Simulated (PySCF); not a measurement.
**Run report: GaHCl2, property calculation**

The run: property calculation of GaHCl2, SMILES [Cl][GaH][Cl]. Method and program: BLYP/6-31G*, RKS (PySCF 2.14.0).

The geometry comes from this level: PBE0-D4/def2-TZVP.

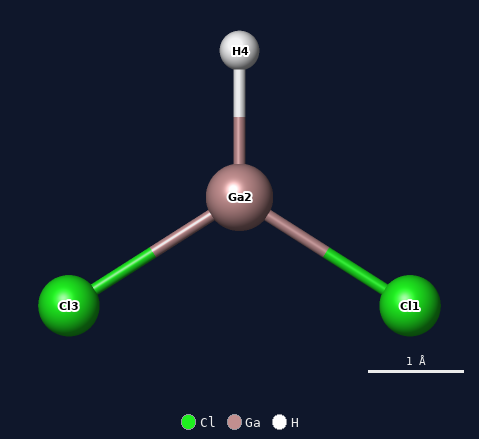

Figure 1. The structure as given in the input (ball-and-stick view, seen on its broad side; atoms are numbered from 1 in the order of the input). Sticks mark near contacts. Bond lengths as drawn: Cl–Ga 2.13 Å and Ga–H 1.54 Å.

## Input file (job.py)
```python
import numpy
from pyscf import gto, scf, dft, lo

molecule = gto.M(
    atom='Cl -1.941100 -0.099200 -0.563400; Ga 0.104300 0.143900 -0.029400; Cl 1.031000 -1.579900 0.805800; H 0.861300 1.474900 -0.233300',
    basis='6-31g*',
    max_memory=1860,
    verbose=3,
)

myscf = dft.RKS(molecule)
myscf.xc = 'blyp'
myscf.conv_tol = 1e-10
myscf.grids.level = 2
myscf.kernel()
if not myscf.converged:
    myscf = myscf.newton().run(myscf.mo_coeff, myscf.mo_occ)

energy = myscf.e_tot
print('E = %.10f Eh' % energy)
dip = myscf.dip_moment()
pop, q = myscf.mulliken_pop()
quad = myscf.quad_moment()
occ = myscf.mo_coeff[:, myscf.mo_occ > 0]
iaos = lo.vec_lowdin(lo.iao.iao(molecule, occ), myscf.get_ovlp())
c = iaos.T @ myscf.get_ovlp() @ occ
pop_iao, q_iao = scf.hf.mulliken_pop(lo.iao.reference_mol(molecule), (c * myscf.mo_occ[myscf.mo_occ > 0]) @ c.T, numpy.eye(c.shape[0]), verbose=0)
print('IAO charges', numpy.round(q_iao, 4))
```

Run as:
```bash
OMP_NUM_THREADS=1 python job.py
```

## What the program printed
```
converged SCF energy = -2845.69095132618
E = -2845.6909513262 Eh
Dipole moment(X, Y, Z, Debye):  0.81570,  1.43397, -0.21948
 ** Mulliken pop  **
pop of  0 Cl 1s           1.99967
pop of  0 Cl 2s           1.99659
pop of  0 Cl 3s           1.43156
pop of  0 Cl 4s           0.47901
pop of  0 Cl 2px          1.98900
pop of  0 Cl 2py          1.99119
pop of  0 Cl 2pz          1.99074
pop of  0 Cl 3px          1.09913
pop of  0 Cl 3py          1.28358
pop of  0 Cl 3pz          1.23290
pop of  0 Cl 4px          0.32758
pop of  0 Cl 4py          0.62361
pop of  0 Cl 4pz          0.60308
pop of  0 Cl 3dxy         0.00209
pop of  0 Cl 3dyz         0.00018
pop of  0 Cl 3dz^2        0.00152
pop of  0 Cl 3dxz         0.00272
pop of  0 Cl 3dx2-y2      0.00475
pop of  1 Ga 1s           1.99997
pop of  1 Ga 2s           1.99954
pop of  1 Ga 3s           1.99935
pop of  1 Ga 4s           1.28589
pop of  1 Ga 5s          -0.00594
pop of  1 Ga 2px          1.99969
pop of  1 Ga 2py          1.99972
pop of  1 Ga 2pz          1.99975
pop of  1 Ga 3px          1.99727
pop of  1 Ga 3py          1.99746
pop of  1 Ga 3pz          1.99670
pop of  1 Ga 4px          0.55376
pop of  1 Ga 4py          0.63828
pop of  1 Ga 4pz          0.26611
pop of  1 Ga 5px          0.00608
pop of  1 Ga 5py          0.02380
pop of  1 Ga 5pz          0.02984
pop of  1 Ga 3dxy         1.36117
pop of  1 Ga 3dyz         1.35674
pop of  1 Ga 3dz^2        1.35476
pop of  1 Ga 3dxz         1.35891
pop of  1 Ga 3dx2-y2      1.36118
pop of  1 Ga 4dxy         0.58348
pop of  1 Ga 4dyz         0.58605
pop of  1 Ga 4dz^2        0.58662
pop of  1 Ga 4dxz         0.58587
pop of  1 Ga 4dx2-y2      0.58379
pop of  1 Ga 5dxy         0.12593
pop of  1 Ga 5dyz         0.07961
pop of  1 Ga 5dz^2        0.07867
pop of  1 Ga 5dxz         0.08965
pop of  1 Ga 5dx2-y2      0.11852
pop of  2 Cl 1s           1.99967
pop of  2 Cl 2s           1.99659
pop of  2 Cl 3s           1.43155
pop of  2 Cl 4s           0.47901
pop of  2 Cl 2px          1.99073
pop of  2 Cl 2py          1.98967
pop of  2 Cl 2pz          1.99053
pop of  2 Cl 3px          1.24493
pop of  2 Cl 3py          1.15587
pop of  2 Cl 3pz          1.21481
pop of  2 Cl 4px          0.56127
pop of  2 Cl 4py          0.41889
pop of  2 Cl 4pz          0.57409
pop of  2 Cl 3dxy         0.00344
pop of  2 Cl 3dyz         0.00297
pop of  2 Cl 3dz^2        0.00127
pop of  2 Cl 3dxz         0.00109
pop of  2 Cl 3dx2-y2      0.00249
pop of  3 H 1s            0.48072
pop of  3 H 2s            0.40325
 ** Mulliken atomic charges  **
charge of    0Cl =     -0.05890
charge of    1Ga =      0.00175
charge of    2Cl =     -0.05888
charge of    3H =      0.11603
Traceless quadrupole moment (Debye*A):

IAO charges [-0.2597  0.6187 -0.2597 -0.0993]
```

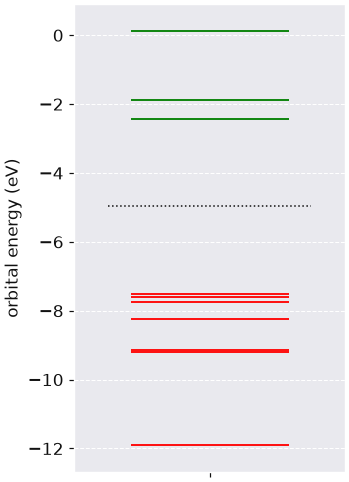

Figure 2. Orbital energies near the frontier; the dotted line parts filled from empty levels, and levels within 0.02 eV of each other stand side by side. Highest filled −7.50 eV, lowest empty −2.44 eV, 5.06 eV apart.

## Summary

```tsv
quantity	value
outcome	converged
total energy	−2845.690951 hartree
basis functions	70
HOMO	−7.50 eV
LUMO	−2.44 eV
dipole moment	1.66 D
hardware	1 thread of Arm Neoverse V2, 24 GiB of memory available, shared host
wall time	3.9 s
peak memory	0.25 GiB
```
